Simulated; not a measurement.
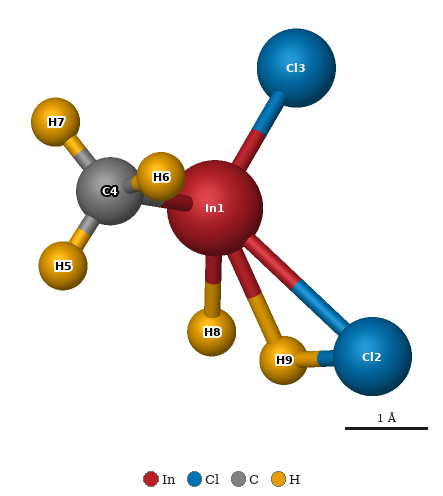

The structure as given in the input (ball-and-stick view, seen at a tilt; atoms are numbered from 1 in the order of the input). Sticks mark near contacts. Bond lengths as drawn: Cl–H 1.53 Å, Cl–In 2.35 to 2.70 Å, C–H 1.09 Å, C–In 2.14 Å and H–In 1.89 to 2.13 Å.

Molecular dynamics, with input and output: CH5Cl2In (part 1 of 2)

CH5Cl2In, computed with RKS BHLYP-D4/def2-SVP.

It belongs to a series of runs on one base structure; here: dynamics from the highest image of the converged band. Figures and captions count atoms from 1; the log counts them from 0 in places.

## Input file
```yaml
crystal:
  periodic: [false, false, false]
  atoms:
    - { symbol: In, position_ang: [0.045208, -0.442278, -0.23463] }
    - { symbol: Cl, position_ang: [0.014551, -0.053432, 2.433487] }
    - { symbol: Cl, position_ang: [2.111519, 0.35721, -1.011014] }
    - { symbol: C, position_ang: [-1.888299, -0.066288, -1.06614] }
    - { symbol: H, position_ang: [-2.589265, -0.830306, -0.73052] }
    - { symbol: H, position_ang: [-2.219254, 0.914425, -0.720937] }
    - { symbol: H, position_ang: [-1.822294, -0.067887, -2.154423] }
    - { symbol: H, position_ang: [0.432242, -1.985889, 0.787258] }
    - { symbol: H, position_ang: [0.313691, -1.341556, 1.672319] }
basis:
  gaussian: { orbitals: def2-SVP }
hamiltonian:
  xc: { name: BHLYP }
  dispersion: d4
md:
  timestep: 0.5
  n_steps: 80
  ensemble: nve
  temperature: 100.0
  initial_velocities: maxwell_boltzmann
  seed: 10744
```

Run as:
```bash
dft run input.yaml --threads 2 --pin off --max-ram 3072MiB --backend cpu --events-out ev --progress --plain --runs-dir out
```

## The program's output
```
Engine: dft, x86_64-unknown-linux-gnu
Functional definition: BHLYP
  parameter a = 0.5
  exchange = (1 - a)*b88_x + a*exact_x
  correlation = lyp_c
1143 factors; integrals over basis functions are off by at most 4.0e-4 eV
mean field evaluation 1: about -31322.9964 eV, gradient 3.8e1 eV
mean field evaluation 2: about -31323.3192 eV, gradient 3.5e1 eV
mean field evaluation 4: about -31326.7142 eV, gradient 9.5e-1 eV
mean field evaluation 8: about -31326.7641 eV, gradient 1.5e-2 eV
mean field -31326.76414473 eV, -1151.2373482753 hartree, gradient 6.8e-5 eV, S^2 0.000000; 0 other end points of the search recorded, 0 dependent functions left out
the calculation of the forces begins
reference -31326.76433567 eV, -1151.2373552925 hartree; 33, 33 occupied and 68, 68 virtual orbitals, 1143 factors
md step     0: t =     0.00 fs  T =   100.0 K  F+E_penalty+E_count = -31327.05281761 eV  E_kin = 0.090482 eV  conserved = -31326.96233561 eV  (25 SCF iters)
these checks for a lower state are left out or cut short: starts, cluster_reference, orbital_swaps, neighbouring_geometries, increment
1143 factors; integrals over basis functions are off by at most 4.0e-4 eV
mean field evaluation 16: about -31326.7147 eV, gradient 4.8e-1 eV
mean field -31326.76292377 eV, -1151.2373034058 hartree, gradient 7.0e-6 eV, S^2 0.000000; 0 other end points of the search recorded, 0 dependent functions left out
the calculation of the forces begins
reference -31326.76311467 eV, -1151.2373104216 hartree; 33, 33 occupied and 68, 68 virtual orbitals, 1143 factors
md step     1: t =     0.50 fs  T =    98.7 K  F+E_penalty+E_count = -31327.05159628 eV  E_kin = 0.089272 eV  conserved = -31326.96232420 eV  (25 SCF iters)
[... from here on the SCF iterations and repeated set-up lines of each step are left out, up to the last step ...]
md step     2: t =     1.00 fs  T =    95.1 K  F+E_penalty+E_count = -31327.04829881 eV  E_kin = 0.086012 eV  conserved = -31326.96228704 eV  (24 SCF iters)
md step     3: t =     1.50 fs  T =    89.8 K  F+E_penalty+E_count = -31327.04351545 eV  E_kin = 0.081280 eV  conserved = -31326.96223552 eV  (24 SCF iters)
md step     4: t =     2.00 fs  T =    83.9 K  F+E_penalty+E_count = -31327.03805791 eV  E_kin = 0.075872 eV  conserved = -31326.96218634 eV  (24 SCF iters)
md step     5: t =     2.50 fs  T =    78.0 K  F+E_penalty+E_count = -31327.03269886 eV  E_kin = 0.070544 eV  conserved = -31326.96215497 eV  (24 SCF iters)
md step     6: t =     3.00 fs  T =    72.7 K  F+E_penalty+E_count = -31327.02793399 eV  E_kin = 0.065785 eV  conserved = -31326.96214850 eV  (24 SCF iters)
md step     7: t =     3.50 fs  T =    68.2 K  F+E_penalty+E_count = -31327.02387192 eV  E_kin = 0.061709 eV  conserved = -31326.96216297 eV  (24 SCF iters)
md step     8: t =     4.00 fs  T =    64.2 K  F+E_penalty+E_count = -31327.02029554 eV  E_kin = 0.058110 eV  conserved = -31326.96218554 eV  (24 SCF iters)
md step     9: t =     4.50 fs  T =    60.4 K  F+E_penalty+E_count = -31327.01685768 eV  E_kin = 0.054656 eV  conserved = -31326.96220125 eV  (24 SCF iters)
md step    10: t =     5.00 fs  T =    56.5 K  F+E_penalty+E_count = -31327.01331178 eV  E_kin = 0.051112 eV  conserved = -31326.96219989 eV  (24 SCF iters)
md step    11: t =     5.50 fs  T =    52.5 K  F+E_penalty+E_count = -31327.00967448 eV  E_kin = 0.047495 eV  conserved = -31326.96217926 eV  (24 SCF iters)
md step    12: t =     6.00 fs  T =    48.8 K  F+E_penalty+E_count = -31327.00626264 eV  E_kin = 0.044117 eV  conserved = -31326.96214528 eV  (24 SCF iters)
md step    13: t =     6.50 fs  T =    45.9 K  F+E_penalty+E_count = -31327.00360375 eV  E_kin = 0.041495 eV  conserved = -31326.96210892 eV  (24 SCF iters)
md step    14: t =     7.00 fs  T =    44.4 K  F+E_penalty+E_count = -31327.00226510 eV  E_kin = 0.040183 eV  conserved = -31326.96208221 eV  (24 SCF iters)
md step    15: t =     7.50 fs  T =    44.9 K  F+E_penalty+E_count = -31327.00266452 eV  E_kin = 0.040590 eV  conserved = -31326.96207449 eV  (24 SCF iters)
md step    16: t =     8.00 fs  T =    47.3 K  F+E_penalty+E_count = -31327.00492227 eV  E_kin = 0.042832 eV  conserved = -31326.96208999 eV  (24 SCF iters)
md step    17: t =     8.50 fs  T =    51.6 K  F+E_penalty+E_count = -31327.00879559 eV  E_kin = 0.046669 eV  conserved = -31326.96212627 eV  (25 SCF iters)
md step    18: t =     9.00 fs  T =    57.0 K  F+E_penalty+E_count = -31327.01371607 eV  E_kin = 0.051541 eV  conserved = -31326.96217488 eV  (25 SCF iters)
md step    19: t =     9.50 fs  T =    62.7 K  F+E_penalty+E_count = -31327.01892312 eV  E_kin = 0.056700 eV  conserved = -31326.96222342 eV  (25 SCF iters)
md step    20: t =    10.00 fs  T =    67.9 K  F+E_penalty+E_count = -31327.02366208 eV  E_kin = 0.061403 eV  conserved = -31326.96225861 eV  (26 SCF iters)
md step    21: t =    10.50 fs  T =    72.0 K  F+E_penalty+E_count = -31327.02739383 eV  E_kin = 0.065124 eV  conserved = -31326.96227031 eV  (25 SCF iters)
md step    22: t =    11.00 fs  T =    74.8 K  F+E_penalty+E_count = -31327.02994998 eV  E_kin = 0.067694 eV  conserved = -31326.96225592 eV  (25 SCF iters)
md step    23: t =    11.50 fs  T =    76.6 K  F+E_penalty+E_count = -31327.03157133 eV  E_kin = 0.069349 eV  conserved = -31326.96222217 eV  (25 SCF iters)
md step    24: t =    12.00 fs  T =    78.0 K  F+E_penalty+E_count = -31327.03280129 eV  E_kin = 0.070618 eV  conserved = -31326.96218322 eV  (25 SCF iters)
md step    25: t =    12.50 fs  T =    79.7 K  F+E_penalty+E_count = -31327.03426340 eV  E_kin = 0.072108 eV  conserved = -31326.96215572 eV  (25 SCF iters)
md step    26: t =    13.00 fs  T =    82.1 K  F+E_penalty+E_count = -31327.03640725 eV  E_kin = 0.074256 eV  conserved = -31326.96215115 eV  (25 SCF iters)
md step    27: t =    13.50 fs  T =    85.3 K  F+E_penalty+E_count = -31327.03933471 eV  E_kin = 0.077165 eV  conserved = -31326.96216955 eV  (24 SCF iters)
md step    28: t =    14.00 fs  T =    89.1 K  F+E_penalty+E_count = -31327.04278992 eV  E_kin = 0.080588 eV  conserved = -31326.96220184 eV  (24 SCF iters)
md step    29: t =    14.50 fs  T =    92.9 K  F+E_penalty+E_count = -31327.04630621 eV  E_kin = 0.084074 eV  conserved = -31326.96223267 eV  (25 SCF iters)
md step    30: t =    15.00 fs  T =    96.4 K  F+E_penalty+E_count = -31327.04944122 eV  E_kin = 0.087193 eV  conserved = -31326.96224851 eV  (25 SCF iters)
md step    31: t =    15.50 fs  T =    99.2 K  F+E_penalty+E_count = -31327.05198733 eV  E_kin = 0.089744 eV  conserved = -31326.96224289 eV  (25 SCF iters)
md step    32: t =    16.00 fs  T =   101.5 K  F+E_penalty+E_count = -31327.05407448 eV  E_kin = 0.091857 eV  conserved = -31326.96221782 eV  (25 SCF iters)
md step    33: t =    16.50 fs  T =   103.8 K  F+E_penalty+E_count = -31327.05613969 eV  E_kin = 0.093957 eV  conserved = -31326.96218219 eV  (25 SCF iters)
md step    34: t =    17.00 fs  T =   106.8 K  F+E_penalty+E_count = -31327.05878965 eV  E_kin = 0.096642 eV  conserved = -31326.96214752 eV  (32 SCF iters)
md step    35: t =    17.50 fs  T =   111.1 K  F+E_penalty+E_count = -31327.06261533 eV  E_kin = 0.100491 eV  conserved = -31326.96212473 eV  (32 SCF iters)
md step    36: t =    18.00 fs  T =   117.0 K  F+E_penalty+E_count = -31327.06801627 eV  E_kin = 0.105895 eV  conserved = -31326.96212133 eV  (32 SCF iters)
md step    37: t =    18.50 fs  T =   124.8 K  F+E_penalty+E_count = -31327.07508021 eV  E_kin = 0.112941 eV  conserved = -31326.96213944 eV  (32 SCF iters)
md step    38: t =    19.00 fs  T =   134.1 K  F+E_penalty+E_count = -31327.08354503 eV  E_kin = 0.121369 eV  conserved = -31326.96217580 eV  (31 SCF iters)
md step    39: t =    19.50 fs  T =   144.4 K  F+E_penalty+E_count = -31327.09284906 eV  E_kin = 0.130627 eV  conserved = -31326.96222235 eV  (31 SCF iters)
md step    40: t =    20.00 fs  T =   154.7 K  F+E_penalty+E_count = -31327.10226075 eV  E_kin = 0.139992 eV  conserved = -31326.96226857 eV  (26 SCF iters)
md step    41: t =    20.50 fs  T =   164.4 K  F+E_penalty+E_count = -31327.11105632 eV  E_kin = 0.148754 eV  conserved = -31326.96230234 eV  (32 SCF iters)
md step    42: t =    21.00 fs  T =   172.8 K  F+E_penalty+E_count = -31327.11870630 eV  E_kin = 0.156391 eV  conserved = -31326.96231533 eV  (32 SCF iters)
md step    43: t =    21.50 fs  T =   179.8 K  F+E_penalty+E_count = -31327.12500711 eV  E_kin = 0.162702 eV  conserved = -31326.96230518 eV  (32 SCF iters)
md step    44: t =    22.00 fs  T =   185.5 K  F+E_penalty+E_count = -31327.13011176 eV  E_kin = 0.167834 eV  conserved = -31326.96227805 eV  (31 SCF iters)
md step    45: t =    22.50 fs  T =   190.3 K  F+E_penalty+E_count = -31327.13443667 eV  E_kin = 0.172191 eV  conserved = -31326.96224548 eV  (25 SCF iters)
md step    46: t =    23.00 fs  T =   194.8 K  F+E_penalty+E_count = -31327.13848210 eV  E_kin = 0.176262 eV  conserved = -31326.96222005 eV  (24 SCF iters)
md step    47: t =    23.50 fs  T =   199.4 K  F+E_penalty+E_count = -31327.14264226 eV  E_kin = 0.180433 eV  conserved = -31326.96220891 eV  (24 SCF iters)
md step    48: t =    24.00 fs  T =   204.3 K  F+E_penalty+E_count = -31327.14709445 eV  E_kin = 0.184883 eV  conserved = -31326.96221112 eV  (24 SCF iters)
md step    49: t =    24.50 fs  T =   209.5 K  F+E_penalty+E_count = -31327.15181054 eV  E_kin = 0.189591 eV  conserved = -31326.96221944 eV  (23 SCF iters)
md step    50: t =    25.00 fs  T =   214.9 K  F+E_penalty+E_count = -31327.15666748 eV  E_kin = 0.194443 eV  conserved = -31326.96222485 eV  (24 SCF iters)
md step    51: t =    25.50 fs  T =   220.3 K  F+E_penalty+E_count = -31327.16158439 eV  E_kin = 0.199363 eV  conserved = -31326.96222173 eV  (24 SCF iters)
md step    52: t =    26.00 fs  T =   225.9 K  F+E_penalty+E_count = -31327.16660869 eV  E_kin = 0.204398 eV  conserved = -31326.96221055 eV  (24 SCF iters)
md step    53: t =    26.50 fs  T =   231.8 K  F+E_penalty+E_count = -31327.17190999 eV  E_kin = 0.209713 eV  conserved = -31326.96219705 eV  (24 SCF iters)
md step    54: t =    27.00 fs  T =   238.2 K  F+E_penalty+E_count = -31327.17769218 eV  E_kin = 0.215503 eV  conserved = -31326.96218910 eV  (32 SCF iters)
md step    55: t =    27.50 fs  T =   245.2 K  F+E_penalty+E_count = -31327.18407020 eV  E_kin = 0.221877 eV  conserved = -31326.96219312 eV  (32 SCF iters, 3 dispersion substeps)
md step    56: t =    28.00 fs  T =   252.8 K  F+E_penalty+E_count = -31327.19096876 eV  E_kin = 0.228758 eV  conserved = -31326.96221119 eV  (31 SCF iters, 3 dispersion substeps)
md step    57: t =    28.50 fs  T =   260.7 K  F+E_penalty+E_count = -31327.19808891 eV  E_kin = 0.235849 eV  conserved = -31326.96223987 eV  (32 SCF iters, 3 dispersion substeps)
md step    58: t =    29.00 fs  T =   268.2 K  F+E_penalty+E_count = -31327.20496099 eV  E_kin = 0.242690 eV  conserved = -31326.96227114 eV  (31 SCF iters, 3 dispersion substeps)
md step    59: t =    29.50 fs  T =   274.9 K  F+E_penalty+E_count = -31327.21107091 eV  E_kin = 0.248776 eV  conserved = -31326.96229480 eV  (26 SCF iters, 3 dispersion substeps)
md step    60: t =    30.00 fs  T =   280.4 K  F+E_penalty+E_count = -31327.21601992 eV  E_kin = 0.253718 eV  conserved = -31326.96230208 eV  (31 SCF iters, 3 dispersion substeps)
md step    61: t =    30.50 fs  T =   284.4 K  F+E_penalty+E_count = -31327.21966345 eV  E_kin = 0.257374 eV  conserved = -31326.96228933 eV  (31 SCF iters, 3 dispersion substeps)
md step    62: t =    31.00 fs  T =   287.3 K  F+E_penalty+E_count = -31327.22217598 eV  E_kin = 0.259917 eV  conserved = -31326.96225901 eV  (30 SCF iters, 3 dispersion substeps)
md step    63: t =    31.50 fs  T =   289.3 K  F+E_penalty+E_count = -31327.22401529 eV  E_kin = 0.261795 eV  conserved = -31326.96221997 eV  (31 SCF iters, 3 dispersion substeps)
md step    64: t =    32.00 fs  T =   291.3 K  F+E_penalty+E_count = -31327.22578766 eV  E_kin = 0.263602 eV  conserved = -31326.96218538 eV  (24 SCF iters, 3 dispersion substeps)
md step    65: t =    32.50 fs  T =   293.9 K  F+E_penalty+E_count = -31327.22804973 eV  E_kin = 0.265883 eV  conserved = -31326.96216684 eV  (23 SCF iters, 3 dispersion substeps)
md step    66: t =    33.00 fs  T =   297.2 K  F+E_penalty+E_count = -31327.23111696 eV  E_kin = 0.268944 eV  conserved = -31326.96217272 eV  (23 SCF iters, 3 dispersion substeps)
md step    67: t =    33.50 fs  T =   301.4 K  F+E_penalty+E_count = -31327.23494043 eV  E_kin = 0.272739 eV  conserved = -31326.96220180 eV  (24 SCF iters, 3 dispersion substeps)
md step    68: t =    34.00 fs  T =   306.0 K  F+E_penalty+E_count = -31327.23911694 eV  E_kin = 0.276872 eV  conserved = -31326.96224479 eV  (24 SCF iters, 3 dispersion substeps)
md step    69: t =    34.50 fs  T =   310.3 K  F+E_penalty+E_count = -31327.24303385 eV  E_kin = 0.280748 eV  conserved = -31326.96228609 eV  (24 SCF iters, 3 dispersion substeps)
md step    70: t =    35.00 fs  T =   313.6 K  F+E_penalty+E_count = -31327.24610497 eV  E_kin = 0.283795 eV  conserved = -31326.96231033 eV  (24 SCF iters, 3 dispersion substeps)
md step    71: t =    35.50 fs  T =   315.7 K  F+E_penalty+E_count = -31327.24800363 eV  E_kin = 0.285695 eV  conserved = -31326.96230898 eV  (24 SCF iters, 3 dispersion substeps)
md step    72: t =    36.00 fs  T =   316.7 K  F+E_penalty+E_count = -31327.24879595 eV  E_kin = 0.286514 eV  conserved = -31326.96228235 eV  (24 SCF iters, 3 dispersion substeps)
md step    73: t =    36.50 fs  T =   316.8 K  F+E_penalty+E_count = -31327.24892759 eV  E_kin = 0.286686 eV  conserved = -31326.96224153 eV  (24 SCF iters, 3 dispersion substeps)
md step    74: t =    37.00 fs  T =   317.0 K  F+E_penalty+E_count = -31327.24906251 eV  E_kin = 0.286861 eV  conserved = -31326.96220124 eV  (32 SCF iters, 3 dispersion substeps)
md step    75: t =    37.50 fs  T =   317.9 K  F+E_penalty+E_count = -31327.24984534 eV  E_kin = 0.287669 eV  conserved = -31326.96217643 eV  (32 SCF iters, 3 dispersion substeps)
md step    76: t =    38.00 fs  T =   319.9 K  F+E_penalty+E_count = -31327.25166417 eV  E_kin = 0.289487 eV  conserved = -31326.96217712 eV  (32 SCF iters, 3 dispersion substeps)
md step    77: t =    38.50 fs  T =   323.0 K  F+E_penalty+E_count = -31327.25449324 eV  E_kin = 0.292288 eV  conserved = -31326.96220516 eV  (31 SCF iters, 3 dispersion substeps)
md step    78: t =    39.00 fs  T =   326.7 K  F+E_penalty+E_count = -31327.25786513 eV  E_kin = 0.295612 eV  conserved = -31326.96225315 eV  (26 SCF iters, 3 dispersion substeps)
md step    79: t =    39.50 fs  T =   330.1 K  F+E_penalty+E_count = -31327.26098597 eV  E_kin = 0.298679 eV  conserved = -31326.96230691 eV  (32 SCF iters, 3 dispersion substeps)
these checks for a lower state are left out or cut short: starts, cluster_reference, orbital_swaps, neighbouring_geometries, increment
1143 factors; integrals over basis functions are off by at most 4.2e-4 eV
mean field -31326.98386495 eV, -1151.2454228444 hartree, gradient 1.6e-5 eV, S^2 0.000000; 0 other end points of the search recorded, 0 dependent functions left out
the calculation of the forces begins
reference -31326.98405875 eV, -1151.2454299668 hartree; 33, 33 occupied and 68, 68 virtual orbitals, 1143 factors
1143 factors; integrals over basis functions are off by at most 4.2e-4 eV
mean field -31326.98386495 eV, -1151.2454228444 hartree, gradient 1.6e-5 eV, S^2 0.000000; 1 other end points of the search recorded, 0 dependent functions left out
the calculation of the forces begins
reference -31326.98405875 eV, -1151.2454299668 hartree; 33, 33 occupied and 68, 68 virtual orbitals, 1143 factors
md step    80: t =    40.00 fs  T =   332.2 K  F+E_penalty+E_count = -31327.26296489 eV  E_kin = 0.300617 eV  conserved = -31326.96234835 eV  (25 SCF iters, 3 dispersion substeps)
```

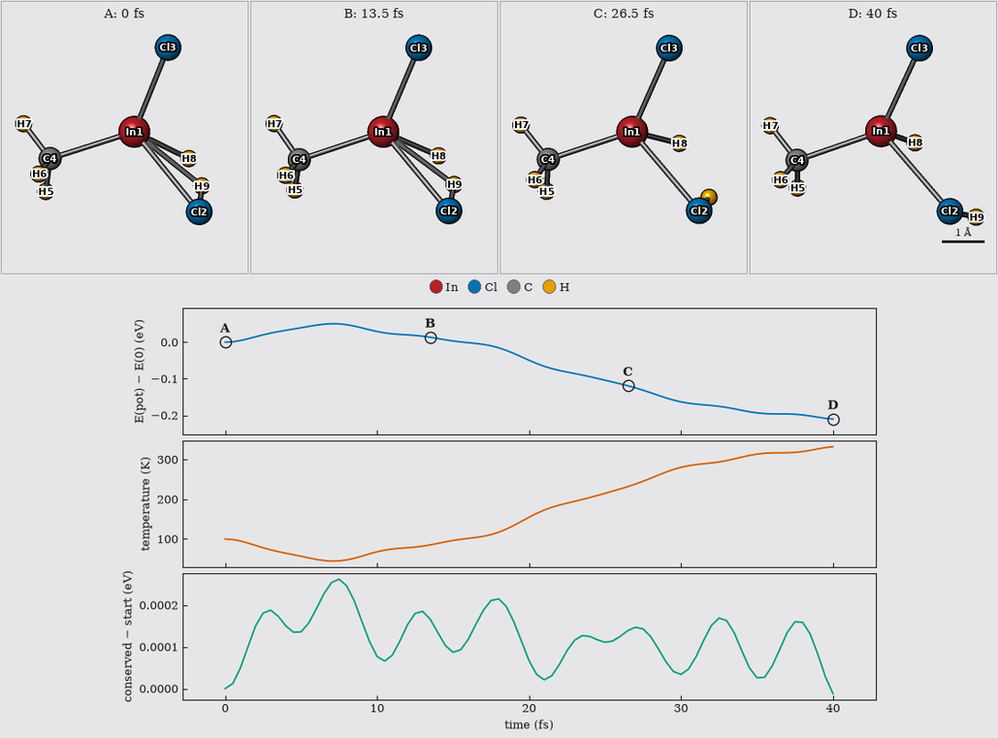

Frames of the molecular dynamics (ball-and-stick, seen at a tilt) above the curves, on which the letters mark them. The trajectory kept here has 81 frames over 40 fs. The temperature starts at 100 K, ranges from 44 to 332 K and averages 262 K over the second half. The potential energy ends 0.210 eV below its first value. The conserved quantity stays within 0.00027 eV. After an unweighted best fit of the last frame on the first, the root-mean-square displacement is 0.43 Å, and H9 has moved furthest (0.99 Å).

```
Total energy: -31327.26315870 eV, -1151.2556867006 hartree
Atom 0 at     0.024907    -0.444639    -0.269829 Å, force     0.100827    -0.887166    -0.739900 eV/Å
Atom 1 at     0.068388    -0.030982     2.473428 Å, force     0.004649     0.019476     0.437225 eV/Å
Atom 2 at     2.153011     0.361024    -0.947286 Å, force    -0.100235     0.351988     0.074772 eV/Å
Atom 3 at    -1.945181    -0.091729    -1.058885 Å, force    -0.066725     0.503534    -0.062862 eV/Å
Atom 4 at    -2.485702    -0.997793    -0.770192 Å, force    -0.174066     0.255457     0.172356 eV/Å
Atom 5 at    -2.448488     0.833135    -0.744655 Å, force     0.013690    -0.386541     0.016933 eV/Å
Atom 6 at    -1.890210    -0.096108    -2.149835 Å, force     0.141531     0.094620    -0.040035 eV/Å
Atom 7 at     0.265850    -2.125511     0.089275 Å, force     0.097175    -0.133475     0.263902 eV/Å
Atom 8 at     0.311263    -1.276518     2.706099 Å, force    -0.016846     0.182107    -0.122391 eV/Å
Dipole moment:    -0.598617    -0.130537     0.694973 e Å
```

Run time: the BHLYP-D4/def2-SVP dynamics run behind this (9 atoms in its input) took 4.8 min on 2 threads of Intel Xeon Platinum 8259CL (Skylake/Cascade Lake), with a peak memory of 0.26 GiB. The host was shared with other jobs. The program was a development build.
